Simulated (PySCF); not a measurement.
```yaml
atoms:
  - { symbol: Si, position_ang: [2.1158, -0.8626, 0.7312] }
  - { symbol: O, position_ang: [0.5263, -0.6332, 0.8264] }
  - { symbol: C, position_ang: [-0.4286, 0.0549, 0.0641] }
  - { symbol: Si, position_ang: [-1.9851, -1.0225, 0.0027] }
  - { symbol: C, position_ang: [0.0581, 0.7416, -1.2238] }
  - { symbol: Si, position_ang: [-0.3996, 1.9665, 0.1217] }
  - { symbol: H, position_ang: [2.8581, 0.4057, 0.7178] }
  - { symbol: H, position_ang: [2.5075, -1.6120, -0.4689] }
  - { symbol: H, position_ang: [2.3200, -1.6235, 1.9543] }
  - { symbol: H, position_ang: [-1.6782, -2.2907, -0.6628] }
  - { symbol: H, position_ang: [-3.0053, -0.2954, -0.7581] }
  - { symbol: H, position_ang: [-2.4300, -1.2716, 1.3727] }
  - { symbol: H, position_ang: [1.0977, 0.5670, -1.4684] }
  - { symbol: H, position_ang: [-0.5813, 0.6104, -2.0868] }
  - { symbol: H, position_ang: [0.6782, 2.5997, 0.8571] }
  - { symbol: H, position_ang: [-1.6613, 2.6745, 0.0094] }
```

Geometry: GFN2-xTB.

Theory: PySCF 2.14.0, PBE0/pcSseg-1, SCF density, gas phase, non-relativistic.

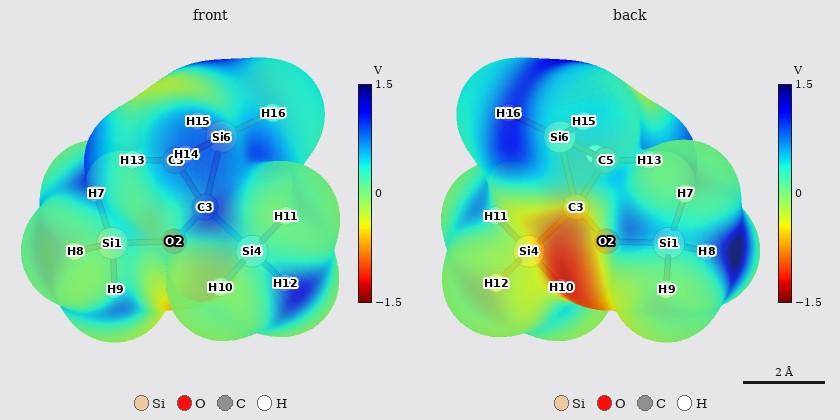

C2H10OSi3 (SMILES [SiH3]O[C@]1([SiH3])C[SiH2]1). The electrostatic potential painted on the density surface at 0.002 e/bohr³, seen from the front and from behind; the colour scale runs from red (negative) to blue (positive).

### Which sites attract a positive test charge, and which a negative one?

A positive charge is drawn to the negative regions and a negative charge to the positive ones. The most negative region (about −1.2 V, or −28 kcal/mol for a unit charge) lies over O2, the most positive (about +1.4 V, or +32 kcal/mol for a unit charge) over Si1. O2 is a likely acceptor of a hydrogen bond.

Cost: the PBE0/pcSseg-1 NMR shielding run behind this (16 atoms in its input) took 58 s of wall time on one thread of Arm Neoverse N1, with a peak memory of 0.8 GiB. The host was shared with other jobs.
